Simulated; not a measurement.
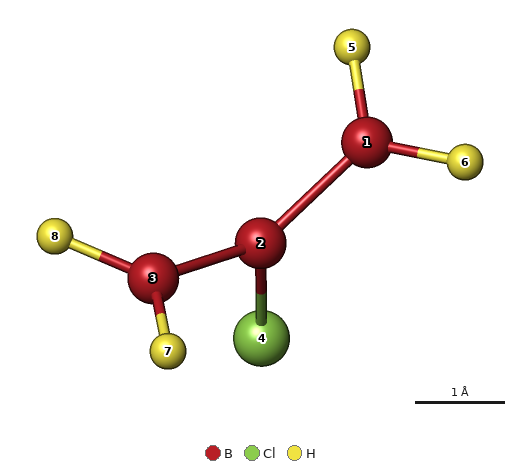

**Figure 1.** The structure as given in the input (ball-and-stick view, seen at a tilt; atoms are numbered from 1 in the order of the input). Bond lengths as drawn: B–B 1.66 Å, B–Cl 1.80 Å and B–H 1.22 Å.

# Nudged elastic band of B3H4Cl

System: B3H4Cl.
Method: RKS PBE/def2-SVP.

It belongs to a series of runs on one base structure; here: band between the two ends. Figures and captions count atoms from 1; the log counts them from 0 in places.

### Input file
```yaml
crystal:
  periodic: [false, false, false]
  atoms:
    - { symbol: B, position_ang: [-0.398981, 1.39537, -0.592105] }
    - { symbol: B, position_ang: [-0.187298, -0.20975, -0.208959] }
    - { symbol: B, position_ang: [0.690479, -1.064078, 0.91715] }
    - { symbol: Cl, position_ang: [-1.145425, -1.299425, -1.277243] }
    - { symbol: H, position_ang: [-1.294418, 2.057351, -0.095596] }
    - { symbol: H, position_ang: [0.302105, 1.951479, -1.420214] }
    - { symbol: H, position_ang: [1.815258, -1.46818, 0.676141] }
    - { symbol: H, position_ang: [0.21828, -1.362777, 2.000816] }
basis:
  gaussian: { orbitals: def2-SVP }
hamiltonian:
  xc: pbe
neb:
  order_check: false
  images: 7
  f_tol: 0.05
  max_iterations: 60
  optimiser: lbfgs
  climbing: immediate
  final_atoms:
    - { symbol: B, position_ang: [-0.39861188, 1.39304508, -0.59114675] }
    - { symbol: B, position_ang: [-0.18702194, -0.21268925, -0.20785733] }
    - { symbol: B, position_ang: [0.69178879, -1.06554483, 0.91892233] }
    - { symbol: Cl, position_ang: [-1.15083997, -1.28778059, -1.28468898] }
    - { symbol: H, position_ang: [-1.29644695, 2.05319498, -0.09669232] }
    - { symbol: H, position_ang: [0.30174122, 1.94746789, -1.42090599] }
    - { symbol: H, position_ang: [0.22124637, -1.36220004, 2.00380887] }
    - { symbol: H, position_ang: [1.81814437, -1.46550324, 0.67855017] }
  initial_path:
    images:
      - { positions_ang: [[-0.398981, 1.39537, -0.592105], [-0.187298, -0.20975, -0.208959], [0.690479, -1.064078, 0.91715], [-1.145425, -1.299425, -1.277243], [-1.294418, 2.057351, -0.095596], [0.302105, 1.951479, -1.420214], [1.815258, -1.46818, 0.676141], [0.21828, -1.362777, 2.000816]] }
      - { positions_ang: [[-0.36689637, 1.35923641, -0.59704171], [-0.24272111, -0.24520973, -0.22960416], [0.67582013, -1.03388736, 0.8954337], [-1.2547425, -1.31446384, -1.22817029], [-1.17987652, 2.05790974, -0.0672782], [0.34135826, 1.8805965, -1.42220149], [1.71358189, -1.16687254, 0.85306694], [0.31347622, -1.53731918, 1.79578521]] }
      - { positions_ang: [[-0.33481173, 1.32310281, -0.60197843], [-0.29814421, -0.28066945, -0.25024931], [0.66116125, -1.00369671, 0.87371739], [-1.36405999, -1.32950269, -1.17909759], [-1.06533505, 2.05846848, -0.0389604], [0.38061152, 1.809714, -1.42418897], [1.61190578, -0.86556507, 1.02999288], [0.40867244, -1.71186137, 1.59075442]] }
      - { positions_ang: [[-0.3027271, 1.28696922, -0.60691514], [-0.35356732, -0.31612918, -0.27089447], [0.64650238, -0.97350607, 0.85200109], [-1.47337749, -1.34454153, -1.13002488], [-0.95079357, 2.05902722, -0.01064259], [0.41986478, 1.7388315, -1.42617646], [1.51022968, -0.56425761, 1.20691882], [0.50386866, -1.88640355, 1.38572363]] }
      - { positions_ang: [[-0.27064247, 1.25083563, -0.61185185], [-0.40899043, -0.35158891, -0.29153963], [0.6318435, -0.94331543, 0.83028478], [-1.58269498, -1.35958037, -1.08095218], [-0.8362521, 2.05958596, 0.01767521], [0.45911803, 1.667949, -1.42816394], [1.40855357, -0.26295014, 1.38384476], [0.59906488, -2.06094574, 1.18069285]] }
      - { positions_ang: [[-0.30263482, 1.28638799, -0.60667558], [-0.35349831, -0.31686399, -0.27061905], [0.64682982, -0.97387278, 0.85244417], [-1.47473123, -1.34163043, -1.13188638], [-0.95130081, 2.05798821, -0.01091667], [0.41977383, 1.73782872, -1.42634945], [1.11172677, -0.53776262, 1.53883579], [0.90383475, -1.91208511, 1.05515718]] }
      - { positions_ang: [[-0.33462718, 1.32194035, -0.6014993], [-0.29800619, -0.28213908, -0.24969848], [0.66181614, -1.00443013, 0.87460356], [-1.36676747, -1.32368048, -1.18282058], [-1.06634953, 2.05639047, -0.03950856], [0.38042963, 1.80770844, -1.42453497], [0.81489997, -0.81257509, 1.69382682], [1.20860463, -1.76322449, 0.92962151]] }
      - { positions_ang: [[-0.36661953, 1.35749272, -0.59632302], [-0.24251407, -0.24741417, -0.22877791], [0.67680247, -1.03498748, 0.89676294], [-1.25880372, -1.30573053, -1.23375478], [-1.18139824, 2.05479273, -0.06810044], [0.34108542, 1.87758816, -1.42272048], [0.51807317, -1.08738757, 1.84881784], [1.5133745, -1.61436386, 0.80408584]] }
      - { positions_ang: [[-0.39861188, 1.39304508, -0.59114675], [-0.18702194, -0.21268925, -0.20785733], [0.69178879, -1.06554483, 0.91892233], [-1.15083997, -1.28778059, -1.28468898], [-1.29644695, 2.05319498, -0.09669232], [0.30174122, 1.94746789, -1.42090599], [0.22124637, -1.36220004, 2.00380887], [1.81814437, -1.46550324, 0.67855017]] }
```

Command:
```bash
dft run input.yaml --threads 1 --pin off --max-ram 2048MiB --backend cpu --events-out ev --progress --plain --runs-dir out
```

### Log
```
Engine: dft, aarch64-unknown-linux-gnu
Functional definition: PBE
  parameter kappa = 0.804
  parameter beta = 0.06672455060314922
  exchange = pbe_x(kappa = kappa, mu = beta*pi^2/3)
  correlation = pbe_c(beta = beta)
889 factors; their error is unknown
mean field evaluation 1: about -14596.2206 eV, gradient 3.4e1 eV
mean field evaluation 2: about -14592.3541 eV, gradient 4.9e1 eV
mean field evaluation 4: about -14600.8325 eV, gradient 2.6e0 eV
mean field evaluation 8: about -14600.8562 eV, gradient 1.2e-2 eV
mean field -14600.82296216 eV, -536.5703470660 hartree, gradient 4.6e-5 eV, S^2 0.000000; 0 other end points of the search recorded, 0 dependent functions left out
the calculation of the forces begins
reference -14600.82299779 eV, -536.5703483754 hartree; 18, 18 occupied and 62, 62 virtual orbitals, 889 factors
889 factors; their error is unknown
mean field evaluation 16: about -14596.2256 eV, gradient 3.4e1 eV
mean field -14600.82296295 eV, -536.5703470950 hartree, gradient 7.1e-5 eV, S^2 0.000000; 0 other end points of the search recorded, 0 dependent functions left out
[... from here on the field's lines of each further geometry are left out, up to the last ...]
NEB iter   1: max|band force component| = 2.016e1 eV/Å  barrier→ = 5.0350 eV  barrier← = 5.0350 eV  CI = image 6  Δτ_max = 0.2000 Å  (223 SCF iters)
NEB iter   2: max|band force component| = 5.409e0 eV/Å  barrier→ = 1.5554 eV  barrier← = 1.5554 eV  CI = image 6  Δτ_max = 0.0498 Å  (198 SCF iters)
NEB iter   3: max|band force component| = 3.176e0 eV/Å  barrier→ = 1.0365 eV  barrier← = 1.0365 eV  CI = image 6  Δτ_max = 0.1105 Å  (192 SCF iters)
NEB iter   4: max|band force component| = 1.250e0 eV/Å  barrier→ = 0.5412 eV  barrier← = 0.5412 eV  CI = image 5  Δτ_max = 0.0238 Å  (192 SCF iters)
NEB iter   5: max|band force component| = 9.678e-1 eV/Å  barrier→ = 0.4798 eV  barrier← = 0.4798 eV  CI = image 5  Δτ_max = 0.0863 Å  (190 SCF iters)
NEB iter   6: max|band force component| = 3.949e-1 eV/Å  barrier→ = 0.4008 eV  barrier← = 0.4008 eV  CI = image 4  Δτ_max = 0.0064 Å  (187 SCF iters)
NEB iter   7: max|band force component| = 3.547e-1 eV/Å  barrier→ = 0.3999 eV  barrier← = 0.3999 eV  CI = image 4  Δτ_max = 0.0310 Å  (190 SCF iters)
NEB iter   8: max|band force component| = 2.068e-1 eV/Å  barrier→ = 0.3979 eV  barrier← = 0.3979 eV  CI = image 4  Δτ_max = 0.0250 Å  (189 SCF iters)
NEB iter   9: max|band force component| = 3.265e-1 eV/Å  barrier→ = 0.3993 eV  barrier← = 0.3993 eV  CI = image 4  Δτ_max = 0.0049 Å  (188 SCF iters)
NEB iter  10: max|band force component| = 1.077e-1 eV/Å  barrier→ = 0.3966 eV  barrier← = 0.3966 eV  CI = image 4  Δτ_max = 0.0037 Å  (166 SCF iters)
NEB iter  11: max|band force component| = 9.848e-2 eV/Å  barrier→ = 0.3965 eV  barrier← = 0.3965 eV  CI = image 4  Δτ_max = 0.0078 Å  (156 SCF iters)
NEB iter  12: max|band force component| = 1.402e-1 eV/Å  barrier→ = 0.3967 eV  barrier← = 0.3967 eV  CI = image 4  Δτ_max = 0.0022 Å  (158 SCF iters)
NEB iter  13: max|band force component| = 1.015e-1 eV/Å  barrier→ = 0.3961 eV  barrier← = 0.3961 eV  CI = image 4  Δτ_max = 0.0048 Å  (152 SCF iters)
NEB iter  14: max|band force component| = 9.703e-2 eV/Å  barrier→ = 0.3962 eV  barrier← = 0.3962 eV  CI = image 4  Δτ_max = 0.0109 Å  (156 SCF iters)
NEB iter  15: max|band force component| = 1.780e-1 eV/Å  barrier→ = 0.3965 eV  barrier← = 0.3965 eV  CI = image 4  Δτ_max = 0.0027 Å  (174 SCF iters)
NEB iter  16: max|band force component| = 6.196e-2 eV/Å  barrier→ = 0.3958 eV  barrier← = 0.3958 eV  CI = image 4  Δτ_max = 0.0026 Å  (157 SCF iters)
NEB iter  17: max|band force component| = 6.200e-2 eV/Å  barrier→ = 0.3958 eV  barrier← = 0.3958 eV  CI = image 4  Δτ_max = 0.0009 Å  (156 SCF iters)
NEB iter  18: max|band force component| = 6.237e-2 eV/Å  barrier→ = 0.3957 eV  barrier← = 0.3957 eV  CI = image 4  Δτ_max = 0.0009 Å  (133 SCF iters)
NEB iter  19: max|band force component| = 6.295e-2 eV/Å  barrier→ = 0.3957 eV  barrier← = 0.3957 eV  CI = image 4  Δτ_max = 0.0009 Å  (129 SCF iters)
NEB iter  20: max|band force component| = 6.235e-2 eV/Å  barrier→ = 0.3957 eV  barrier← = 0.3957 eV  CI = image 4  Δτ_max = 0.1245 Å  (128 SCF iters)
NEB iter  21: max|band force component| = 1.699e0 eV/Å  barrier→ = 0.4135 eV  barrier← = 0.4135 eV  CI = image 4  Δτ_max = 0.0252 Å  (190 SCF iters)
NEB iter  22: max|band force component| = 3.747e-1 eV/Å  barrier→ = 0.3964 eV  barrier← = 0.3964 eV  CI = image 4  Δτ_max = 0.0098 Å  (192 SCF iters)
NEB iter  23: max|band force component| = 9.756e-2 eV/Å  barrier→ = 0.3958 eV  barrier← = 0.3958 eV  CI = image 4  Δτ_max = 0.0026 Å  (197 SCF iters)
NEB iter  24: max|band force component| = 7.519e-2 eV/Å  barrier→ = 0.3957 eV  barrier← = 0.3957 eV  CI = image 4  Δτ_max = 0.0093 Å  (150 SCF iters)
NEB iter  25: max|band force component| = 7.239e-2 eV/Å  barrier→ = 0.3955 eV  barrier← = 0.3955 eV  CI = image 4  Δτ_max = 0.0133 Å  (170 SCF iters)
NEB iter  26: max|band force component| = 1.135e-1 eV/Å  barrier→ = 0.3954 eV  barrier← = 0.3954 eV  CI = image 4  Δτ_max = 0.0020 Å  (186 SCF iters)
the calculation of the forces begins
reference -14600.77944108 eV, -536.5687476958 hartree; 18, 18 occupied and 62, 62 virtual orbitals, 889 factors
889 factors; their error is unknown
mean field -14600.42764164 eV, -536.5558193050 hartree, gradient 6.0e-5 eV, S^2 0.000000; 1 other end points of the search recorded, 0 dependent functions left out
the calculation of the forces begins
reference -14600.42767579 eV, -536.5558205600 hartree; 18, 18 occupied and 62, 62 virtual orbitals, 889 factors
NEB iter  27: max|band force component| = 4.394e-2 eV/Å  barrier→ = 0.3953 eV  barrier← = 0.3953 eV  CI = image 4  Δτ_max = 0.0000 Å  (322 SCF iters)
```

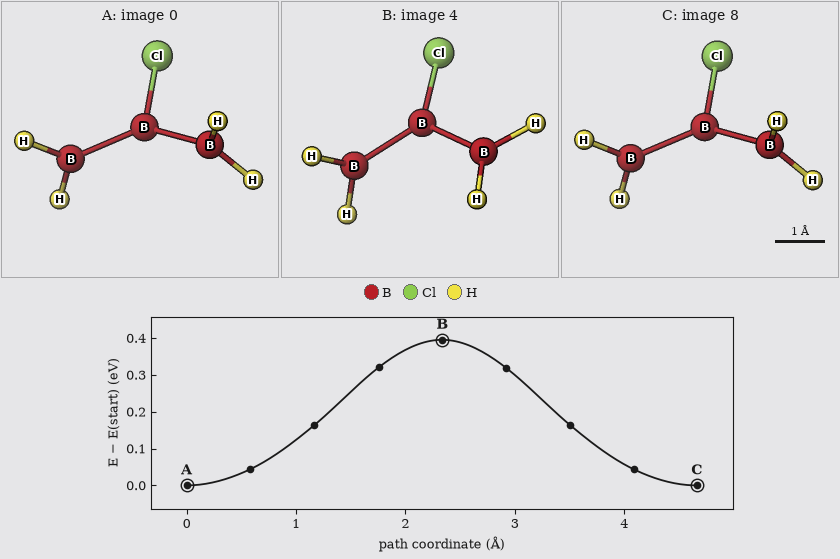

**Figure 2.** Images of the last band (counted from 0; ball-and-stick, seen at a tilt) above the energy along the path; the line is a cubic interpolation that uses the forces. The highest image is number 4, 0.395 eV above the start and 0.395 eV above the end (the climbing image); start and end have the same energy. The path is 4.66 Å long. The band converged in 27 iterations.

```
Total energy: -14600.42767579 eV, -536.5558205600 hartree
Atom 0 at    -0.300704     1.281195    -0.647932 Å, force    -0.000573     0.001080    -0.001187 eV/Å
Atom 1 at    -0.464612    -0.326410    -0.337316 Å, force     0.006929     0.008665     0.007719 eV/Å
Atom 2 at     0.641581    -0.952666     0.867245 Å, force     0.004121    -0.012240     0.005209 eV/Å
Atom 3 at    -1.612008    -1.451835    -1.071600 Å, force    -0.013813     0.001888    -0.014090 eV/Å
Atom 4 at    -0.855642     2.132777     0.032235 Å, force     0.000826    -0.003456    -0.001358 eV/Å
Atom 5 at     0.517670     1.710491    -1.448770 Å, force    -0.002197    -0.002955     0.000281 eV/Å
Atom 6 at     1.468299    -0.260063     1.435099 Å, force    -0.004496     0.002599    -0.002623 eV/Å
Atom 7 at     0.605417    -2.133498     1.171029 Å, force     0.009202     0.004419     0.006048 eV/Å
Dipole moment:     0.041068     0.029702     0.029321 e Å
this run last wrote the band of iteration 27 to [file]
```

### The last band as extended XYZ (Å, eV, eV/Å)
```
8
Properties=species:S:1:pos:R:3:forces:R:3 image=0 energy=-14600.82296
B    -0.3990    1.3954   -0.5921   -0.0010   0.0094  -0.0018
B    -0.1873   -0.2097   -0.2090   -0.0046  -0.0054  -0.0053
B     0.6905   -1.0641    0.9172    0.0049  -0.0048   0.0066
Cl   -1.1454   -1.2994   -1.2772    0.0032   0.0039   0.0037
H    -1.2944    2.0574   -0.0956   -0.0005  -0.0022   0.0002
H     0.3021    1.9515   -1.4202    0.0002  -0.0021  -0.0003
H     1.8153   -1.4682    0.6761   -0.0010   0.0006  -0.0016
H     0.2183   -1.3628    2.0008   -0.0013   0.0006  -0.0014
8
Properties=species:S:1:pos:R:3:forces:R:3 image=1 energy=-14600.77931
B    -0.4106    1.3457   -0.5473    0.0122   0.0251  -0.0247
B    -0.3067   -0.2870   -0.2445    0.0218   0.0145  -0.0025
B     0.6682   -1.0268    0.8892    0.0125  -0.0273   0.0200
Cl   -1.2389   -1.3477   -1.3436    0.0096  -0.0135  -0.0167
H    -1.1257    2.1648   -0.0023   -0.0466  -0.0336   0.0065
H     0.3396    1.7623   -1.4174    0.0007   0.0515   0.0078
H     1.8804   -1.0790    0.7745    0.0014  -0.0799  -0.0461
H     0.1937   -1.5323    1.8913   -0.0116   0.0634   0.0557
8
Properties=species:S:1:pos:R:3:forces:R:3 image=2 energy=-14600.65949
B    -0.4044    1.3169   -0.5346   -0.0087   0.0360   0.0038
B    -0.3889   -0.3221   -0.2864    0.0303   0.0129  -0.0064
B     0.6550   -0.9862    0.8624    0.0199  -0.0301   0.0080
Cl   -1.3269   -1.4177   -1.3280    0.0393  -0.0239  -0.0630
H    -0.9682    2.2101    0.0660   -0.0576  -0.0205   0.0223
H     0.3681    1.6648   -1.4206   -0.0106   0.0316   0.0142
H     1.8341   -0.6934    0.9501    0.0567  -0.1123  -0.1059
H     0.2312   -1.7724    1.6911   -0.0695   0.1063   0.1270
8
Properties=species:S:1:pos:R:3:forces:R:3 image=3 energy=-14600.50221
B    -0.3673    1.3008   -0.5735   -0.0176   0.0316   0.0216
B    -0.4415   -0.3275   -0.3215    0.0160   0.0131  -0.0129
B     0.6492   -0.9623    0.8566    0.0282  -0.0268   0.0176
Cl   -1.4552   -1.4620   -1.2266    0.0369  -0.0217  -0.0822
H    -0.8855    2.1936    0.0720   -0.0283   0.0014   0.0190
H     0.4349    1.6667   -1.4276   -0.0279  -0.0079   0.0230
H     1.6814   -0.4063    1.1873    0.0825  -0.0521  -0.1050
H     0.3840   -2.0031    1.4332   -0.0898   0.0624   0.1188
8
Properties=species:S:1:pos:R:3:forces:R:3 image=4 energy=-14600.42764
B    -0.3007    1.2812   -0.6479   -0.0006   0.0011  -0.0012
B    -0.4646   -0.3264   -0.3373    0.0069   0.0087   0.0077
B     0.6416   -0.9527    0.8672    0.0041  -0.0122   0.0052
Cl   -1.6120   -1.4518   -1.0716   -0.0138   0.0019  -0.0141
H    -0.8556    2.1328    0.0322    0.0008  -0.0035  -0.0014
H     0.5177    1.7105   -1.4488   -0.0022  -0.0030   0.0003
H     1.4683   -0.2601    1.4351   -0.0045   0.0026  -0.0026
H     0.6054   -2.1335    1.1710    0.0092   0.0044   0.0060
8
Properties=species:S:1:pos:R:3:forces:R:3 image=5 energy=-14600.50383
B    -0.2670    1.2753   -0.6805    0.0290   0.0173  -0.0249
B    -0.4075   -0.3354   -0.3537   -0.0060   0.0178   0.0195
B     0.6366   -0.9562    0.8736    0.0005  -0.0170   0.0180
Cl   -1.6025   -1.4299   -1.0679   -0.0785   0.0167   0.0430
H    -0.9708    2.0109    0.0059    0.0183  -0.0177  -0.0290
H     0.5396    1.8421   -1.3953    0.0137  -0.0154  -0.0214
H     1.1331   -0.2698    1.7489   -0.1107  -0.0066   0.0895
H     0.9385   -2.1370    0.8691    0.1338   0.0050  -0.0947
8
Properties=species:S:1:pos:R:3:forces:R:3 image=6 energy=-14600.65861
B    -0.2661    1.2927   -0.6714   -0.0031   0.0400  -0.0087
B    -0.3231   -0.3300   -0.3412   -0.0013   0.0165   0.0246
B     0.6407   -0.9820    0.8818    0.0029  -0.0317   0.0171
Cl   -1.5133   -1.3846   -1.1396   -0.0753  -0.0031   0.0398
H    -1.0955    1.9279   -0.0295    0.0188   0.0270  -0.0189
H     0.4975    1.9462   -1.3535    0.0295  -0.0341  -0.0518
H     0.7441   -0.4996    1.9947   -0.1322  -0.0664   0.0780
H     1.3158   -1.9705    0.6587    0.1608   0.0519  -0.0801
8
Properties=species:S:1:pos:R:3:forces:R:3 image=7 energy=-14600.77941
B    -0.3153    1.3343   -0.6333   -0.0204   0.0407   0.0069
B    -0.2409   -0.2941   -0.2993    0.0008   0.0313   0.0199
B     0.6636   -1.0262    0.8957   -0.0060  -0.0169   0.0283
Cl   -1.3519   -1.3327   -1.2418   -0.0273  -0.0147   0.0078
H    -1.2009    1.9428   -0.0498    0.0181   0.0454  -0.0135
H     0.4034    1.9853   -1.3687   -0.0003  -0.0523  -0.0281
H     0.4052   -0.9079    2.0813   -0.0565  -0.0709  -0.0069
H     1.6368   -1.7017    0.6158    0.0916   0.0374  -0.0145
8
Properties=species:S:1:pos:R:3:forces:R:3 image=8 energy=-14600.82296
B    -0.3986    1.3930   -0.5911   -0.0002  -0.0021   0.0008
B    -0.1870   -0.2127   -0.2079    0.0028   0.0045   0.0032
B     0.6918   -1.0655    0.9189   -0.0010   0.0008  -0.0017
Cl   -1.1508   -1.2878   -1.2847   -0.0017  -0.0025  -0.0022
H    -1.2964    2.0532   -0.0967    0.0001   0.0004  -0.0005
H     0.3017    1.9475   -1.4209   -0.0005   0.0005  -0.0004
H     0.2212   -1.3622    2.0038    0.0002  -0.0003   0.0001
H     1.8181   -1.4655    0.6785    0.0003  -0.0012   0.0006
```

### Summary

| quantity | value |
| --- | --- |
| outcome | converged |
| highest image above the start | 0.395 eV |
| highest image above the end | 0.395 eV |
| hardware | 1 thread of Arm Neoverse N1, 16 GiB of memory available, shared host |
| wall time | 9.5 min |
| peak memory | 0.15 GiB |

Whether the highest image is a saddle point, and of what order, was not checked.
